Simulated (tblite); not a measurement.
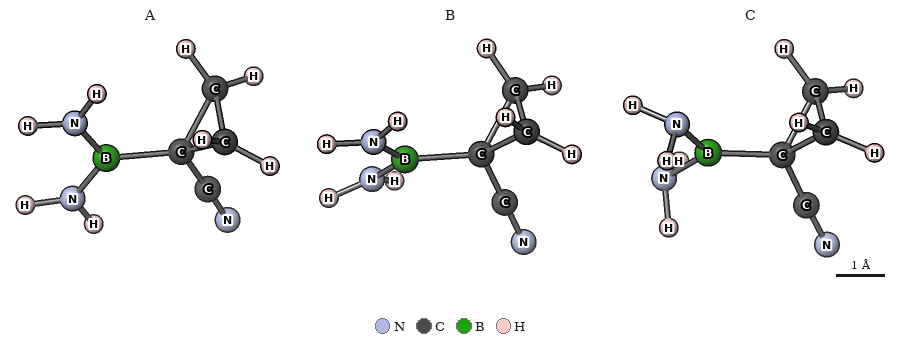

3 geometries from one relaxation of C$_{4}$H$_{8}$BN$_{3}$, in shuffled order. A ball-and-stick model, seen from a free direction.

Theory: GFN2-xTB geometry optimisation, gas phase (tblite 0.8.0). 

Q: Put them in the order of the run, from the start to the converged end.

A: C, B, A. They are steps 0, 22, 122, at +44.2 kcal/mol, +3.77 kcal/mol relative to the last. An H atom moves most after the best rigid fit: 1.60 Å. By element the largest moves are H 1.60 Å, N 0.64 Å, C 0.40 Å, B 0.18 Å. Among the contacts that change: B–N 1.539 → 1.402 Å, C–C 1.479 → 1.419 Å, H–N 1.058 → 1.003 Å, C–H 1.127 → 1.080 Å. Among the angles between lasting bonds that change: B–N–H 105.0° → 123.9°, B–N–H 110.4° → 124.1°, B–N–H 109.3° → 122.8°. Groups turn about B–C by about 30°. The energy falls by 44.2 kcal/mol in 122 geometry steps.

The GFN2-xTB geometry optimisation behind this (16 atoms in its input) took 0.58 s on one thread of Arm Neoverse V2, with a peak memory of 0.18 GiB. The host was shared with other jobs, which can slow a run.
